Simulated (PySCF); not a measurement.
```xyz
14
charge 1, multiplicity 1
F    -2.3695   -1.2402    0.0024
C    -1.9018   -0.0120   -0.6713
F    -2.3912    1.1924   -0.4200
C    -0.3389   -0.0449   -0.3229
C     0.0676   -1.0124    0.6283
C     1.1180   -0.7631    1.5294
C     1.9855    0.3111    1.3940
S     1.6138    1.6663    0.3573
C     0.1682    1.2594   -0.3391
H    -2.0447   -0.3756   -1.7422
H    -0.3982   -1.9352    0.6336
H     1.1349   -1.2825    2.5121
H     2.6747    0.6774    2.0738
H    -0.4020    2.2110   -0.9060
```

Geometry: a frame of a GFN2-xTB molecular-dynamics simulation, not a minimum.

Work out the structure from the coordinates.

It has 14 atoms: 6 carbon, 5 hydrogen, 2 fluorine and 1 sulfur (C6H5F2S(+)). Its SMILES string is `FC(F)c1ccc[s+]c1`. Independent rings (smallest set): 1 of 6 members, 1 of them aromatic. Among its groups: C–F bond. Coordination, clear cases only: 1 C tetrahedral; 3 C trigonal planar; 1 S bent.

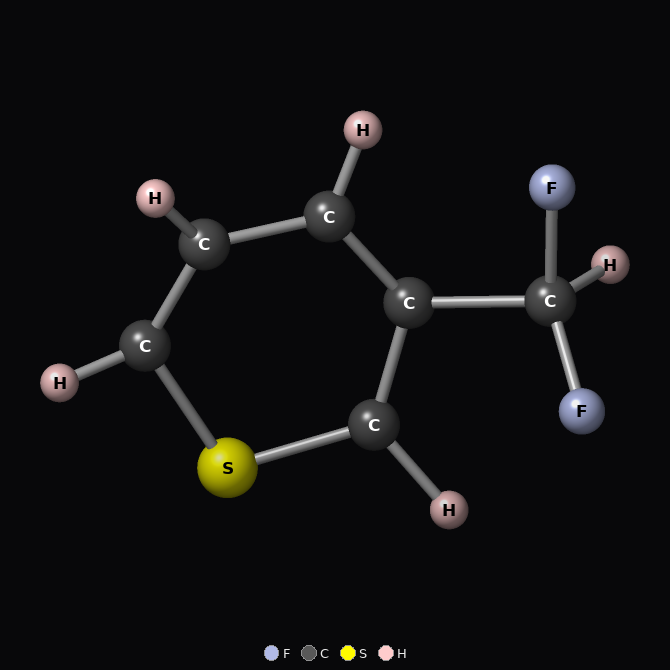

Cost: the PBE0/pcSseg-1 NMR shielding run behind this (14 atoms in its input) took 62 s of wall time on one thread (processor not recorded).
